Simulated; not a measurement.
# HfB2/AlN/NbN: conductance for both polarities

Aim: does the conductance of HfB2/AlN/NbN change when the barrier's polarity is reversed? The lower electrode is HfB2 AlB2(0001), the upper one NbN rock salt(111); the barrier is AlN zinc blende(111) (whole bilayers). In the first transport cell, after relaxation, the nearest pair of electrode and barrier is B–N at 1.61 Å, along the normal, at the lower face and Nb–Al at 3.17 Å, at a slant, at the upper one. All share a net of side 3.15 Å, which strains the lower electrode by +0.0 %, the upper one by +0.8 % and the barrier by +1.2 %, against typed lattice constants near PBE's. The first steps treat the bulk electrodes alone.

Calculated with an electronic-structure code; PBE DFT, plane waves, PAW files, in the first sound run; inputs show where later runs differ.

### 1. Set-up

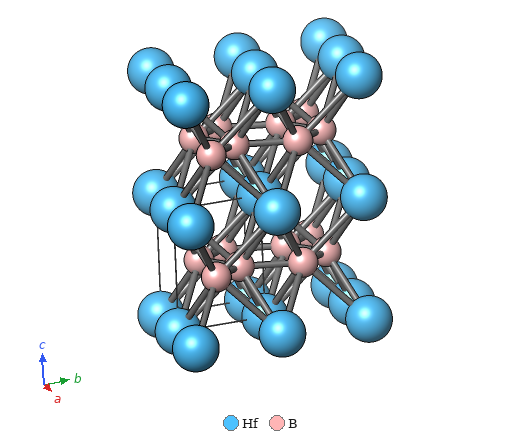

The starting structure, seen slightly off an axis (hafnium blue, boron pink). 2×2×2 cells are drawn. Some periodic images of atoms are drawn too.

### 2. The strained electrode, 3 atoms, electrode HfB2 AlB2(0001)

The electrode is held to the junction's net and relaxed along the normal; its spacing is used for the ideal lead layers.

Input file input.yaml:

```yaml
crystal:
  lattice:
    - [3.15, 0.0, 0.0]
    - [-1.575, 2.7279800219, 0.0]
    - [0.0, 0.0, 3.49]
  atoms:
    - { symbol: Hf, position: [0.0, 0.0, 0.0] }
    - { symbol: B, position: [0.3333333333, 0.6666666667, 0.5] }
    - { symbol: B, position: [0.6666666667, 0.3333333333, 0.5] }
kpoints:
  mp_grid: { grid: [12, 12, 9] }
scf:
  occupations: { method: fermi_dirac, width: 0.1 }
  max_iter: 150
hamiltonian:
  xc: pbe
relax:
  f_tol: 0.01
  max_steps: 40
  cell: { fix: [a, b, angles] }
```

Launch:

```console
> dft run input.yaml --threads 4 --pin off --max-ram 12288MiB --backend cpu --events-out ev --progress --plain --runs-dir out
```

Numbers of over 12 decimals in the logs are rounded to 6 here.

What it wrote:

```text
Engine: dft, aarch64-unknown-linux-gnu
Pseudopotentials: kind: paw
Pseudopotential: Hf, paw, valence charge 26, recommended cutoff 420 eV (normal), Hf.paw
Pseudopotential: B, paw, valence charge 3, recommended cutoff 420 eV (normal), B.paw
Functional definition: PBE
  parameter kappa = 0.804
  parameter beta = 0.066725
  exchange = pbe_x(kappa = kappa, mu = beta*pi^2/3)
  correlation = pbe_c(beta = beta)
Crystal: 3 atoms, lattice volume = 29.990 Å³
Basis set: ecut = 420 eV, 563 PW (Γ), exchange–correlation on 48×48×48 points (8 copies of the dense FFT grid, shifted against one another)
Bands: 20, of which v1, the nominal top of the filled ones, is band 16 counted from 1 (15 counted from 0)
Symmetry: 24 space group operations
Space group: P6/mmm (ITA 191), of the structure as read, at distance tolerance 3.1e-5 Å
k-points: 95 of 1296
Non-local potential: Hf, projectors of the file, l = 0: 3, l = 1: 2, l = 2: 2, l = 3: 3
Non-local potential: B, projectors of the file, l = 0: 2, l = 1: 2, l = 2: 1
PAW form: soft (Blöchl's): semilocal exchange-correlation on the pseudo side does not see the compensation charge
PAW one-centre angular grid: Hf, 590 points (default); XC on 64 Gauss nodes
PAW one-centre angular grid: B, 110 points (default); XC on 64 Gauss nodes
Initial density: superposition of atomic densities (neutral atoms: chi_scale 0, normalization atom), corrected by the library's trained network
Initial wavefunctions: pseudopotential atomic-orbital guess
Functional: x = pbe(κ = 0.804, μ = 0.219515), c = pbe(β = 0.066725)
SCF iter   1: F=—  HF=-16036.221709 eV  |F-HF|=—  |Δ(HF+E_count)|=         —  Δρ=1.76e-3  dr2=1.39e-3  ethr=1.77e-3  ⟨swp⟩=4.0  Hψ=7370  notcnv=0
preconditioner: auto → none  [metal: Δε(μ)=0.162 eV  Ē_g=17.427 eV  σ=0.100 eV  W_gap=0.38  n_scr=8 (ndim 8)  ℏωp=37.1 eV  f_vac=0.000  D(μ)=0.22/eV (n_scr^D=0)  sad-step TF]
SCF iter   2: F=—  HF=-16036.221406 eV  |F-HF|=—  |Δ(HF+E_count)|=   3.03e-4  Δρ=1.02e-3  dr2=5.61e-4  ethr=4.34e-6  ⟨swp⟩=2.0  Hψ=3290  notcnv=0
SCF iter   3: F=—  HF=-16036.221294 eV  |F-HF|=—  |Δ(HF+E_count)|=   1.11e-4  Δρ=5.23e-4  dr2=1.31e-4  ethr=1.75e-6  ⟨swp⟩=2.0  Hψ=3039  notcnv=0
SCF iter   4: F=—  HF=-16036.221222 eV  |F-HF|=—  |Δ(HF+E_count)|=   7.20e-5  Δρ=6.53e-5  dr2=1.52e-6  ethr=4.10e-7  ⟨swp⟩=2.0  Hψ=3424  notcnv=0
SCF iter   5: F=—  HF=-16036.221241 eV  |F-HF|=—  |Δ(HF+E_count)|=   1.85e-5  Δρ=1.65e-5  dr2=5.39e-8  ethr=4.76e-9  ⟨swp⟩=2.0  Hψ=3074  notcnv=0
SCF iter   6: F=-16036.221241 eV  HF=-16036.221241 eV  |F-HF|=3.99e-9  |Δ(HF+E_count)|=   6.04e-9  Δρ=4.04e-6  dr2=5.33e-9  ethr=1.68e-10  ⟨swp⟩=2.7  Hψ=7256  notcnv=0
SCF 1 converged in 6 iterations: F = -16036.221241 eV  dr2 = 5.33e-9
  greatest PAW one-centre occupation: 0.998 electrons in one spin orbital (limit 2), on the Hf atom at site 0 (counted from 0), in its partial waves of l = 0
relax step   1: F+E_penalty+E_count = -16036.22124090 eV  Δ(F+E_penalty+E_count) = +0.000e0 eV  max|allowed force component| = 3.701e-17 eV/Å  Δτ_max = 0.0000 Å  P = -0.962 GPa  Ω = 29.990 Å³  fix = [a, b, alpha, beta, gamma]  reactions: a -1.139, b -1.139 GPa  (6 SCF iters, dr2 threshold 1.00e-7 eV, accepted)
Crystal: 3 atoms, lattice volume = 29.918 Å³
Initial density: handed on by an earlier stage of this run
Initial wavefunctions: those handed on with the density
iter 1 solved again at ethr=7.42e-8 eV; its pass at ethr=3.10e-3 eV (dr2=2.37e-5 eV) is discarded
SCF iter   1: F=—  HF=-16036.221343 eV  |F-HF|=—  |Δ(HF+E_count)|=         —  Δρ=2.69e-4  dr2=2.70e-5  ethr=7.42e-8  ⟨swp⟩=2.2  Hψ=10232  notcnv=0
preconditioner: auto → none  [metal: Δε(μ)=0.164 eV  Ē_g=17.439 eV  σ=0.100 eV  W_gap=0.38  n_scr=8 (ndim 8)  ℏωp=37.2 eV  f_vac=0.000  D(μ)=0.22/eV (n_scr^D=0)]
SCF iter   2: F=—  HF=-16036.221354 eV  |F-HF|=—  |Δ(HF+E_count)|=   1.12e-5  Δρ=1.16e-4  dr2=4.49e-6  ethr=7.42e-8  ⟨swp⟩=2.0  Hψ=3391  notcnv=0
SCF iter   3: F=—  HF=-16036.221352 eV  |F-HF|=—  |Δ(HF+E_count)|=   1.24e-6  Δρ=5.71e-5  dr2=4.43e-7  ethr=1.40e-8  ⟨swp⟩=2.0  Hψ=3050  notcnv=0
SCF iter   4: F=-16036.221352 eV  HF=-16036.221352 eV  |F-HF|=2.66e-8  |Δ(HF+E_count)|=   1.42e-8  Δρ=2.00e-5  dr2=6.04e-8  ethr=9.37e-10  ⟨swp⟩=4.2  Hψ=6925  notcnv=0
SCF 2 converged in 4 iterations: F = -16036.221352 eV  dr2 = 6.04e-8
relax step   2: F+E_penalty+E_count = -16036.22135243 eV  Δ(F+E_penalty+E_count) = -1.115e-4 eV  max|allowed force component| = 3.701e-16 eV/Å  Δτ_max = 0.0000 Å  P = -0.414 GPa  Ω = 29.918 Å³  energy of the carried Pulay correction = +8.008e-5 eV  fix = [a, b, alpha, beta, gamma]  reactions: a -0.855, b -0.855 GPa  (4 SCF iters, dr2 threshold 3.00e-7 eV, accepted)
Crystal: 3 atoms, lattice volume = 29.949 Å³
iter 1 solved again at ethr=1.18e-8 eV; its pass at ethr=3.10e-3 eV (dr2=3.78e-6 eV) is discarded
SCF iter   1: F=—  HF=-16036.221347 eV  |F-HF|=—  |Δ(HF+E_count)|=         —  Δρ=1.04e-4  dr2=4.42e-6  ethr=1.18e-8  ⟨swp⟩=2.3  Hψ=10283  notcnv=0
preconditioner: auto → none  [metal: Δε(μ)=0.161 eV  Ē_g=17.440 eV  σ=0.100 eV  W_gap=0.38  n_scr=8 (ndim 8)  ℏωp=37.2 eV  f_vac=0.000  D(μ)=0.22/eV (n_scr^D=0)]
SCF iter   2: F=—  HF=-16036.221364 eV  |F-HF|=—  |Δ(HF+E_count)|=   1.68e-5  Δρ=4.44e-5  dr2=7.76e-7  ethr=1.18e-8  ⟨swp⟩=2.0  Hψ=3425  notcnv=0
SCF iter   3: F=-16036.221363 eV  HF=-16036.221363 eV  |F-HF|=3.07e-8  |Δ(HF+E_count)|=   2.58e-7  Δρ=2.12e-5  dr2=6.51e-8  ethr=9.37e-10  ⟨swp⟩=4.3  Hψ=6900  notcnv=0
SCF 3 converged in 3 iterations: F = -16036.221363 eV  dr2 = 6.51e-8
relax step   3: F+E_penalty+E_count = -16036.22136332 eV  Δ(F+E_penalty+E_count) = -1.088e-5 eV  max|allowed force component| = 3.793e-16 eV/Å  Δτ_max = 0.0000 Å  P = -0.653 GPa  Ω = 29.949 Å³  energy of the carried Pulay correction = +4.516e-5 eV  fix = [a, b, alpha, beta, gamma]  reactions: a -0.979, b -0.979 GPa  (3 SCF iters, dr2 threshold 3.00e-7 eV, accepted)
Initial wavefunctions: pseudopotential atomic-orbital guess (no wavefunctions were taken with the density)
iter 1 solved again at ethr=5.59e-9 eV; its pass at ethr=3.10e-3 eV (dr2=1.79e-6 eV) is discarded
SCF iter   1: F=—  HF=-16036.221296 eV  |F-HF|=—  |Δ(HF+E_count)|=         —  Δρ=2.13e-5  dr2=6.59e-8  ethr=5.59e-9  ⟨swp⟩=3.7  Hψ=13517  notcnv=0
preconditioner: auto → none  [metal: Δε(μ)=0.161 eV  Ē_g=17.439 eV  σ=0.100 eV  W_gap=0.38  n_scr=8 (ndim 8)  ℏωp=37.2 eV  f_vac=0.000  D(μ)=0.22/eV (n_scr^D=0)]
SCF iter   2: F=—  HF=-16036.221314 eV  |F-HF|=—  |Δ(HF+E_count)|=   1.81e-5  Δρ=1.00e-5  dr2=1.81e-8  ethr=2.06e-10  ⟨swp⟩=2.0  Hψ=3423  notcnv=0
SCF iter   3: F=—  HF=-16036.221314 eV  |F-HF|=—  |Δ(HF+E_count)|=  9.30e-10  Δρ=4.48e-6  dr2=3.75e-9  ethr=5.65e-11  ⟨swp⟩=2.0  Hψ=3214  notcnv=0
SCF iter   4: F=—  HF=-16036.221314 eV  |F-HF|=—  |Δ(HF+E_count)|=  6.97e-10  Δρ=7.26e-7  dr2=6.46e-11  ethr=1.17e-11  ⟨swp⟩=2.0  Hψ=3422  notcnv=0
SCF iter   5: F=-16036.221314 eV  HF=-16036.221314 eV  |F-HF|=2.18e-11  |Δ(HF+E_count)|=  2.91e-11  Δρ=2.39e-7  dr2=1.70e-11  ethr=1.00e-12  ⟨swp⟩=5.6  Hψ=8846  notcnv=0
SCF 4 converged in 5 iterations: F = -16036.221314 eV  dr2 = 1.70e-11
relax step   4: F+E_penalty+E_count = -16036.22131426 eV  Δ(F+E_penalty+E_count) = +4.906e-5 eV  max|allowed force component| = 3.793e-16 eV/Å  Δτ_max = 0.0000 Å  P = -0.655 GPa  Ω = 29.949 Å³  fix = [a, b, alpha, beta, gamma]  reactions: a -0.980, b -0.980 GPa  stress off target by 4.36e-3 GPa on what of the cell is left free  SCF on the basis re-selected at this cell (its energy is not comparable with the rows above)  (5 SCF iters)
basis re-selected at this cell: Δ(F+E_penalty+E_count) = +4.906e-5 eV, ΔP = -0.002 GPa vs the last step (what re-selecting the basis moved, of the pressure what is left beyond the Pulay correction that the steps carried, after the strain that the cell walked since its last selection, with what the two solves' SCF thresholds leave and, on support functions, any second-order correction that the steps lacked; it is no m [...]
SCF converged after 5 iterations
Free energy (F): -16036.221314 eV
Harris-Foulkes:  -16036.221314 eV  (|F-HF|=2.18e-11)
Internal energy: -16036.213710 eV  (E = F + TS)
E sigma→0 (E₀):  -16036.217512 eV
Entropy (-TS):   -0.007604 eV (-2.535 meV/atom)
Fermi energy:    20.422213 eV
--- Per-component energies (eV) ---
  E_band       = 122.994205
  E_kinetic    = 525.165461
  E_local      = -5295.998200  (includes V_loc(G=0)·N_el)
  E_nonlocal   = -1221.922815
  E_hartree    = 2522.548950
  E_xc         = -366.763995
  E_vxc        = -345.976589  (∫ρ·V_xc dr)
  E_paw        = -7085.296741  (= ΣΔE_a)
  E_vpaw       = 1416.628502  (= ΣTr[D̂ρ^β])
  E_aug_tail   = -0.000007  (compensation charges beyond the density's cutoff)
  E_ewald      = -5113.946363
  E_smearing   = -0.007604  (= −TS)
  E_closure    = -0.000000  (closes the sum)
  Σ components = -16036.221314   (vs F -16036.221314, Δ=0.00e0)
--- Forces (eV/Å), atoms counted from 1 ---
  atom   1  Hf     0.00000000     0.00000000     0.00000000
  atom   2  B     -0.00000000    -0.00000000    -0.00000000
  atom   3  B      0.00000000     0.00000000     0.00000000
  max |Σ_I F_I| component: 3.70e-17 eV/Å
--- Stress (GPa, compression-positive) ---
       -0.980466      -0.000000       0.000000
       -0.000000      -0.980466       0.000000
        0.000000       0.000000      -0.004362
  P = ⅓ Tr σ = -0.6551 GPa (-6.551 kbar)
--- Relaxed structure (3 steps of the walk, 3 accepted, 1 SCFs on fresh bases) ---
  F+E_penalty+E_count = -16036.22131426 eV   max|allowed force component| = 3.793e-16 eV/Å   (the final SCF, on the basis selected at the relaxed cell)
  cell:  # Å, volume = 29.9495 Å³
    - [3.150000, 0, 0]
    - [-1.575000, 2.727980, 0]
    - [0, 0, 3.485281]
  atoms:
    - { symbol: Hf, position: [0, 0, 0] }
    - { symbol: B, position: [0.333333, 0.666667, 0.500000] }
    - { symbol: B, position: [0.666667, 0.333333, 0.500000] }
```

The job ended after 3 s (4 threads of Arm Neoverse V1, shared host; peak memory 0.38 GiB; 11 s of CPU time).

The steps of the relaxation:

```tsv
step	energy less that of the first step (eV)	largest force component (eV/Å)	pressure (GPa)	volume (Å³)
1	0.0000	0.0000	-0.96	29.99
2	-0.0001	0.0000	-0.41	29.92
3	-0.0001	0.0000	-0.65	29.95
4*	-0.0001	0.0000	-0.66	29.95
```

Relaxation steps marked * repeat the geometry before them on a plane-wave basis chosen anew for their cell, so energy and pressure can jump there.

The run keeps the 24 symmetry operations that it works with, so distortions that break them were not tested.

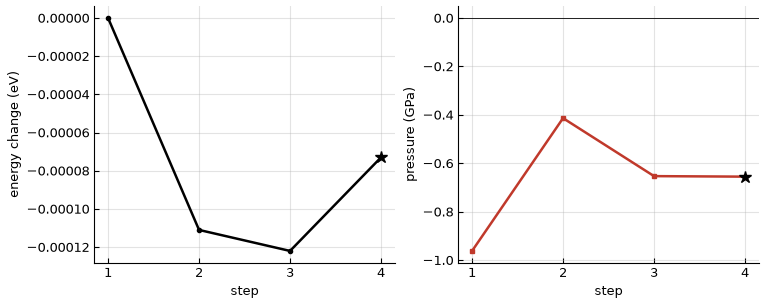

Energy and pressure along the relaxation. Stars mark steps on a basis chosen anew.

```tsv
conventional cell, symmetrised	before	after	change
a (Å)	3.150	3.150	-0.0 %
b (Å)	3.150	3.150	-0.0 %
c (Å)	3.490	3.485	-0.1 %
volume (Å³/atom)	10.00	9.98	-0.1 %
```

The relaxed structure:

```xyz
3
Lattice="3.1500 0.0000 0.0000 -1.5750 2.7280 0.0000 0.0000 0.0000 3.4853" Properties=species:S:1:pos:R:3 pbc="T T T"
Hf    0.0000    0.0000    0.0000
B     0.0000    1.8187    1.7426
B     1.5750    0.9093    1.7426
```

Numbers from this step:

```
free energy  : -16036.2213 eV
Fermi energy : 20.42 eV
pressure     : -0.6551 GPa
```

The cell shrank by 0.1 % in volume.

### 3. The strained electrode, 6 atoms, electrode NbN rock salt(111)

System of this step: NbN. It takes space group R-3m (No. 166, trigonal). Conventional cell: a = 3.150 Å, b = 3.150 Å, c = 7.614 Å, α = 90.00°, β = 90.00°, γ = 120.00°. Nearest to Nb lie 6 N at 2.22 Å. N has 6 Nb at 2.22 Å nearest. Farther neighbours and most contacts between anions are not listed.

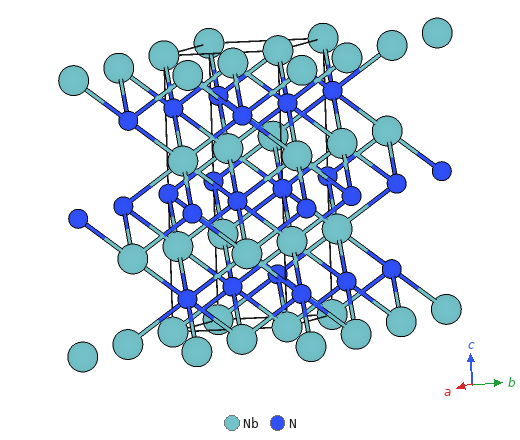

The cell of this step (niobium teal, nitrogen blue). Bonds to atoms that aren't drawn are left out. 3×2×1 cells are drawn. Some periodic images of atoms are drawn too.

The electrode is held to the junction's net and relaxed along the normal; its spacing is used for the ideal lead layers.

input.yaml, the sections that differ from step 2:

```yaml
crystal:
  lattice:
    - [3.15, 0.0, 0.0]
    - [-1.575, 2.7279800219, 0.0]
    - [0.0, 0.0, 7.6135048852]
  atoms:
    - { symbol: Nb, position: [0.0, 0.0, 0.0] }
    - { symbol: "N", position: [0.3333333333, 0.6666666667, 0.1666666667] }
    - { symbol: Nb, position: [0.6666666667, 0.3333333333, 0.3333333333] }
    - { symbol: "N", position: [0.0, 0.0, 0.5] }
    - { symbol: Nb, position: [0.3333333333, 0.6666666667, 0.6666666667] }
    - { symbol: "N", position: [0.6666666667, 0.3333333333, 0.8333333333] }
kpoints:
  mp_grid: { grid: [12, 12, 4] }
# scf, hamiltonian, relax: as in step 2
```

What it wrote:

```text
[...]
Crystal: 6 atoms, lattice volume = 65.424 Å³
Basis set: ecut = 420 eV, 1261 PW (Γ), exchange–correlation on 48×48×108 points (8 copies of the dense FFT grid, shifted against one another)
Bands: 33, of which v1, the nominal top of the filled ones, is band 27 counted from 1 (26 counted from 0)
Symmetry: 36 space group operations
[...]
k-points: 69 of 576
[...]
SCF iter   1: F=—  HF=-14814.673074 eV  |F-HF|=—  |Δ(HF+E_count)|=         —  Δρ=2.01e-3  dr2=1.04e-3  ethr=1.77e-3  ⟨swp⟩=5.3  Hψ=20063  notcnv=0  defer=13
automatic band count: the SCF goes on with 39 bands, as 33 were too few: the levels above may hold too much charge
[...]
SCF iter   2: F=—  HF=-14814.672637 eV  |F-HF|=—  |Δ(HF+E_count)|=   4.37e-4  Δρ=1.27e-3  dr2=5.44e-4  ethr=1.93e-6  ⟨swp⟩=2.0  Hψ=4669  notcnv=0  defer=10
[...]
SCF iter   6: F=-14814.672910 eV  HF=-14814.672910 eV  |F-HF|=9.06e-10  |Δ(HF+E_count)|=   3.25e-8  Δρ=2.16e-6  dr2=1.40e-9  ethr=1.85e-10  ⟨swp⟩=4.0  Hψ=7274  notcnv=0
SCF 1 converged in 6 iterations: F = -14814.672910 eV  dr2 = 1.40e-9
[...]
relax step   1: F+E_penalty+E_count = -14814.67291001 eV  Δ(F+E_penalty+E_count) = +0.000e0 eV  max|allowed force component| = 1.402e-26 eV/Å  Δτ_max = 0.0000 Å  P = -2.642 GPa  Ω = 65.424 Å³  fix = [a, b, alpha, beta, gamma]  reactions: a -3.290, b -3.290 GPa  (6 SCF iters, dr2 threshold 1.00e-7 eV, accepted)
Crystal: 6 atoms, lattice volume = 65.120 Å³
Bands: 39, of which v1, the nominal top of the filled ones, is band 27 counted from 1 (26 counted from 0)
[...]
SCF iter   6: F=-14814.674358 eV  HF=-14814.674358 eV  |F-HF|=5.09e-11  |Δ(HF+E_count)|=  2.02e-10  Δρ=5.87e-7  dr2=1.63e-10  ethr=9.79e-12  ⟨swp⟩=1.0  Hψ=7273  notcnv=0
SCF 2 converged in 6 iterations: F = -14814.674358 eV  dr2 = 1.63e-10
relax step   2: F+E_penalty+E_count = -14814.67435829 eV  Δ(F+E_penalty+E_count) = -1.448e-3 eV  max|allowed force component| = 5.261e-27 eV/Å  Δτ_max = 0.0000 Å  P = -1.237 GPa  Ω = 65.120 Å³  energy of the carried Pulay correction = +7.954e-4 eV  fix = [a, b, alpha, beta, gamma]  reactions: a -2.189, b -2.189 GPa  (6 SCF iters, dr2 threshold 6.00e-7 eV, accepted)
Crystal: 6 atoms, lattice volume = 65.221 Å³
[...]
SCF iter   6: F=-14814.674303 eV  HF=-14814.674303 eV  |F-HF|=9.09e-12  |Δ(HF+E_count)|=  2.00e-11  Δρ=1.97e-7  dr2=1.88e-11  ethr=1.06e-12  ⟨swp⟩=1.0  Hψ=7399  notcnv=0
SCF 3 converged in 6 iterations: F = -14814.674303 eV  dr2 = 1.88e-11
relax step   3: F+E_penalty+E_count = -14814.67430268 eV  Δ(F+E_penalty+E_count) = +5.561e-5 eV  max|allowed force component| = 7.278e-28 eV/Å  Δτ_max = 0.0000 Å  P = -1.707 GPa  Ω = 65.221 Å³  energy of the carried Pulay correction = +5.311e-4 eV  fix = [a, b, alpha, beta, gamma]  reactions: a -2.557, b -2.557 GPa  (6 SCF iters, dr2 threshold 6.00e-7 eV, accepted)
[...]
SCF iter   8: F=-14814.673814 eV  HF=-14814.673814 eV  |F-HF|=3.64e-12  |Δ(HF+E_count)|=  3.64e-12  Δρ=2.45e-10  dr2=8.42e-18  ethr=1.00e-12  ⟨swp⟩=1.1  Hψ=5668  notcnv=0
SCF 4 converged in 8 iterations: F = -14814.673814 eV  dr2 = 8.42e-18
relax step   4: F+E_penalty+E_count = -14814.67381392 eV  Δ(F+E_penalty+E_count) = +4.888e-4 eV  max|allowed force component| = 1.095e-28 eV/Å  Δτ_max = 0.0000 Å  P = -1.719 GPa  Ω = 65.221 Å³  fix = [a, b, alpha, beta, gamma]  reactions: a -2.564, b -2.564 GPa  stress off target by 2.84e-2 GPa on what of the cell is left free  SCF on the basis re-selected at this cell (its energy is not comparable with the rows above)  (8 SCF iters)
[...]
SCF converged after 8 iterations
Free energy (F): -14814.673814 eV
[...]
Internal energy: -14814.577316 eV  (E = F + TS)
E sigma→0 (E₀):  -14814.625565 eV
Entropy (-TS):   -0.096498 eV (-16.083 meV/atom)
Fermi energy:    20.020357 eV
[...]
--- Stress (GPa, compression-positive) ---
       -2.564217      -0.000000       0.000000
        0.000000      -2.564217       0.000000
        0.000000       0.000000      -0.028416
  P = ⅓ Tr σ = -1.7190 GPa (-17.190 kbar)
--- Relaxed structure (3 steps of the walk, 3 accepted, 1 SCFs on fresh bases) ---
[...]
cell:  # Å, volume = 65.2205 Å³
    - [3.150000, 0, 0]
    - [-1.575000, 2.727980, 0]
    - [0, 0, 7.589838]
  atoms:
    - { symbol: Nb, position: [0, 0, 0] }
    - { symbol: N, position: [0.333333, 0.666667, 0.166667] }
    - { symbol: Nb, position: [0.666667, 0.333333, 0.333333] }
    - { symbol: N, position: [0, 0, 0.5] }
    - { symbol: Nb, position: [0.333333, 0.666667, 0.666667] }
    - { symbol: N, position: [0.666667, 0.333333, 0.833333] }
```

Wall time 8.2 s (4 threads); peak memory 0.47 GiB.

Relaxation path:

```tsv
step	energy less that of the first step (eV)	largest force component (eV/Å)	pressure (GPa)	volume (Å³)
1	0.0000	0.0000	-2.64	65.42
2	-0.0014	0.0000	-1.24	65.12
3	-0.0014	0.0000	-1.71	65.22
4*	-0.0009	0.0000	-1.72	65.22
```

Relaxation steps marked * repeat the geometry before them on a plane-wave basis chosen anew for their cell, so energy and pressure can jump there.

The run keeps the 36 symmetry operations that it works with, so distortions that break them were not tested.

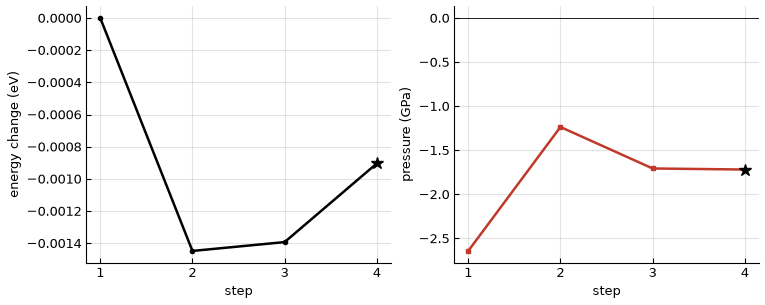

Energy and pressure along the relaxation. Stars mark steps on a basis chosen anew.

```tsv
conventional cell, symmetrised	before	after	change
a (Å)	3.150	3.150	-0.0 %
b (Å)	3.150	3.150	-0.0 %
c (Å)	7.614	7.590	-0.3 %
volume (Å³/atom)	10.90	10.87	-0.3 %
```

Final coordinates:

```xyz
6
Lattice="3.1500 0.0000 0.0000 -1.5750 2.7280 0.0000 0.0000 0.0000 7.5898" Properties=species:S:1:pos:R:3 pbc="T T T"
Nb    0.0000    0.0000    0.0000
N     0.0000    1.8187    1.2650
Nb    1.5750    0.9093    2.5299
N     0.0000    0.0000    3.7949
Nb    0.0000    1.8187    5.0599
N     1.5750    0.9093    6.3249
```

This step gave:

- free energy: -14814.6738 eV
- Fermi energy: 20.02 eV
- pressure: -1.719 GPa

The cell shrank by 0.3 % in volume.

(Continued in part 2 of 7.)

[Logs are printed without paths, hosts, clocks, repeated set-up lines and the standing remarks that a program may print on its own settings, such as how far it seeks lower states.]

[Hosts, paths, dates, database ids (printed as entryN), source tags and the programs' standing remarks are cut or masked in the printed files.]
